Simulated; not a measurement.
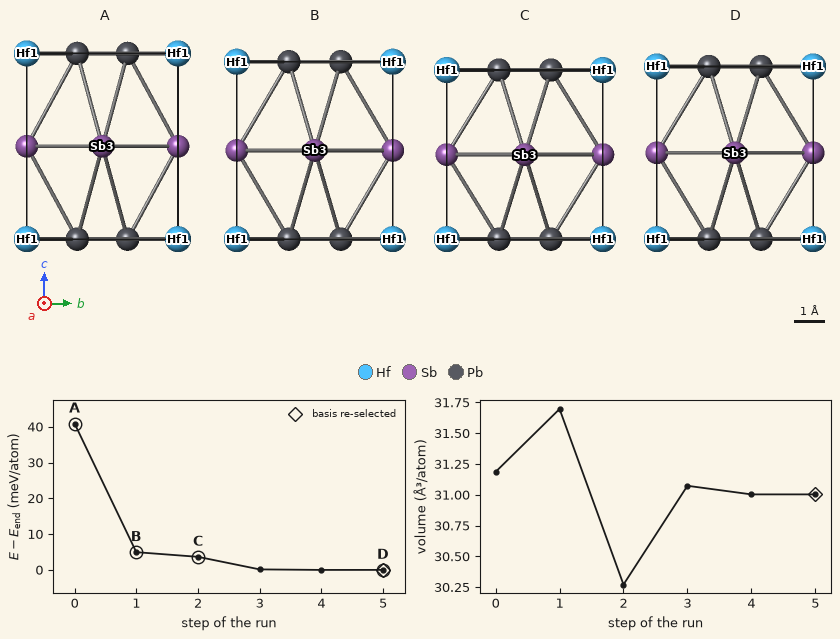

Frames of a relaxation of crystalline HfSb₃Pb₂ (a generated structure, set up in P6/mmm), marked on the history of the run. A ball-and-stick model of the cell of the calculation, seen along the a axis.

Computed with DFT PBE, scalar-relativistic, plane waves, PAW.

The input:
```yaml
crystal:
  lattice:
    - [5.878007763, 0.0, 0.0]
    - [-2.9390038815, 5.0905040464, 0.0]
    - [0.0, 0.0, 6.253612208]
  atoms:
    - { symbol: Hf, position: [0.0, 0.0, 0.0] }
    - { symbol: Sb, position: [0.5, 0.0, 0.5] }
    - { symbol: Sb, position: [0.0, 0.5, 0.5] }
    - { symbol: Sb, position: [0.5, 0.5, 0.5] }
    - { symbol: Pb, position: [0.3333333333, 0.6666666667, 0.0] }
    - { symbol: Pb, position: [0.6666666667, 0.3333333333, 0.0] }
basis:
  ecutwfc: 420
kpoints:
  mp_grid: { grid: [6, 6, 6] }
hamiltonian:
  xc: pbe
scf:
  occupations: { method: gaussian, width: 0.1 }
output:
  forces: true
  stress: true
  eigenvalues: true
relax:
  adjacent_minimum: "off"
  f_tol: 0.01
  max_steps: 80
  cell: { stress_tol: 0.05 }
```

Command:
```bash
dft run input.yaml --threads 1 --pin off --max-ram 2048MiB --backend cpu --events-out ev --progress --plain --runs-dir out
```

Describe the path.

The energy falls by 40.9 meV per atom in 4 accepted moves (5 points after the start). All forces vanish by symmetry, so only the cell relaxes. The pressure goes from 0.98 to −0.01 GPa. The SCF was repeated once at an unchanged geometry on a basis and grid sized afresh for the cell, which shifted the energy by less than 0.05 meV per atom at most. The atoms keep their places relative to the cell (all moves are under 0.005 Å). The drawn cell changes as follows: a = b 5.878 → 6.078 Å (+3.4 %), c 6.254 → 5.814 Å (−7.0 %); the volume changes by −0.6 %. Near-neighbour distances that change, for instance: Sb2–Pb5 3.558 → 3.396 Å, Hf1–Pb5 3.394 → 3.509 Å, Pb5–Pb6 3.394 → 3.509 Å, Sb2–Sb3 2.939 → 3.039 Å. The space group stays P6/mmm (No. 191). Energy changes below include the shifts from bases selected anew. From step 0 to 1: volume +1.6 %, energy −35.9 meV per atom. From step 1 to 2: volume −4.5 %, energy −1.3 meV per atom. From step 2 to 5: volume +2.4 %, energy −3.7 meV per atom.

```csv
step,"E − E(0), meV/atom","pressure, GPa","volume, Å³/atom",note
0,0.00,0.98,31.187,
1,-35.91,-0.79,31.697,
2,-37.22,1.12,30.272,
3,-40.73,-0.09,31.074,
4,-40.87,-0.01,31.004,
5,-40.87,-0.01,31.004,"same geometry, new basis"
```

Run time: the PBE cell relaxation behind this (6 atoms in its input) took 2.3 min of wall time on one thread of Arm Neoverse V2, with a peak memory of 0.6 GiB. The host was shared, so the time is rough. The program was a development build.
